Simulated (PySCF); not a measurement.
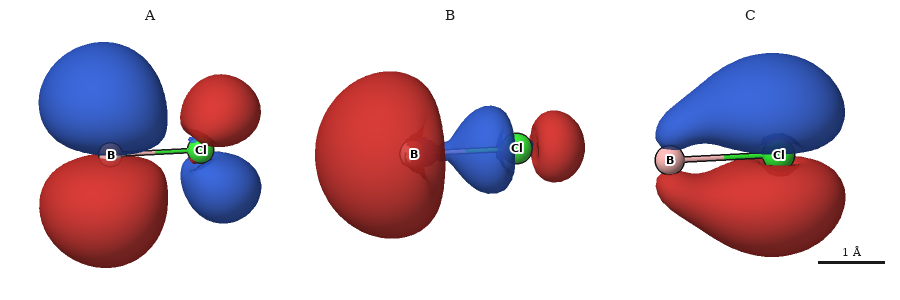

*BCl. Three frontier orbitals, each drawn at the value that holds 80 % of its norm (red and blue are the two phases), in no order; of a degenerate pair one member is drawn.*

These are results of PBE0/def2-TZVPP, non-relativistic Hamiltonian with scalar-relativistic core potentials where named, at a bond length of 1.720 Å in PySCF 2.14.0, not measurements.

### Label each orbital by symmetry, say whether it is occupied, and order them by energy.

Orbital C: π, occupied, −11.05 eV; mainly on Cl (90 %).
Orbital B: σ, occupied, −7.47 eV; mainly on B (90 %).
Orbital A: π, empty, −1.91 eV; mainly on B (90 %).
